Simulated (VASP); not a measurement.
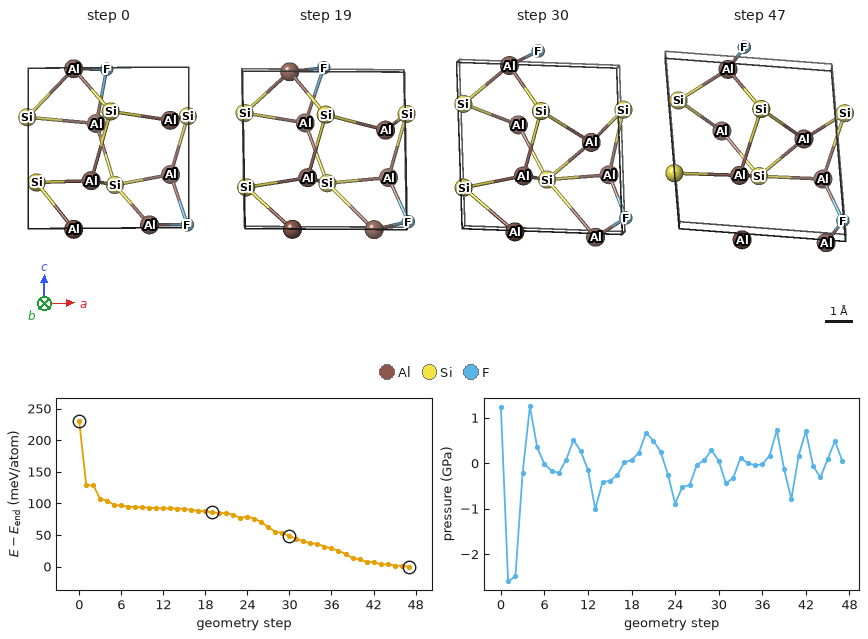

Frames of a relaxation of solid Al3Si2F (a generated structure, set up in P1), marked on the history of the run. Style: ball-and-stick. Shown: the cell of the calculation, reduced to other axes, along the b axis. Lengths and directions refer to the drawn axes.

The run lets cell and atoms move.

Method: VASP 6.6.1, Kohn-Sham DFT of a periodic cell, PBE, VASP PAW PBE potentials, recommended.

Input
```
SYSTEM = Al3Si2F
ALGO     = Fast           ! electronic algorithm
EDIFF    = 1E-5           ! SCF threshold, eV
EDIFFG   = -0.03          ! ionic threshold
ENCUT    = 520            ! plane-wave cutoff, eV
GGA      = PE             ! functional
IBRION   = 2              ! ionic algorithm
ISIF     = 3              ! what is computed and relaxed
ISMEAR   = 0              ! smearing method
ISYM     = 0            
KPAR     = 8            
LASPH    = .TRUE.         ! aspherical terms in the spheres
LCHARG   = .FALSE.        ! write CHGCAR
LREAL    = Auto         
LWAVE    = .FALSE.        ! write WAVECAR
NELM     = 80             ! most SCF steps
NSW      = 110            ! ionic steps
PREC     = Normal         ! precision mode
SIGMA    = 0.15           ! smearing width, eV
```

Command:
```bash
cat potpaw_PBE.64/Al/POTCAR potpaw_PBE.64/Si/POTCAR potpaw_PBE.64/F/POTCAR > POTCAR
mpirun -np 8 vasp_std > vasp.out
```

Question: Describe the path.

Answer: The run was cut off at its time limit before the relaxation converged, so the last structure is only a point on the way. Over 47 geometry steps the energy falls by 230 meV per atom. The largest force component goes from 3.6 to 0.24 eV/Å. Pressure: 1.25 GPa at the start and 0.06 GPa at the end. The largest move relative to the cell is that of an Al atom, 1.00 Å along [−3 3 −2]. By element the largest moves are Al 1.00 Å, F 0.61 Å, Si 0.46 Å. The drawn cell changes as follows: a 6.002 → 6.238 Å (+3.9 %), b 6.122 → 5.942 Å (−2.9 %), c 6.677 → 7.097 Å (+6.3 %), α 63.6° → 61.3°, β 87.4° → 96.0°, γ 84.9° → 85.1°; the volume changes by +3.7 %. Some distances before and after: Al–Si 2.510 → 3.819 Å, Al–F 2.148 → 3.432 Å, Al–Si 2.595 → 3.833 Å, Al–Si 3.869 → 2.657 Å. New near contacts form, among them: Al–Si (3.82 → 2.67 Å), Al–Si (3.87 → 2.66 Å). Near contacts open, among them: Al–F (2.15 → 3.43 Å), Al–Si (2.51 → 3.82 Å), Al–Si (2.60 → 3.83 Å). Bond angles that change, for instance: Al–Si–Al 70.3° → 109.4°, Al–F–Al 88.2° → 124.4°, Si–Al–Si 177.5° → 143.8°. The space group stays P1 (No. 1). From step 0 to 19: an Al atom moves most (0.38 Å), volume −1.8 %, energy −145 meV per atom. From step 19 to 30: an Al atom moves most (0.68 Å), volume +3.2 %, energy −37.6 meV per atom. From step 30 to 47: an Al atom moves most (0.58 Å), volume +2.3 %, energy −48.3 meV per atom.

Run time: the PBE cell relaxation behind this (12 atoms in its input) was stopped at its time limit after 64 min of wall time on 8 MPI ranks of Intel Xeon Platinum 8488C (Sapphire Rapids). The host was shared with other jobs.
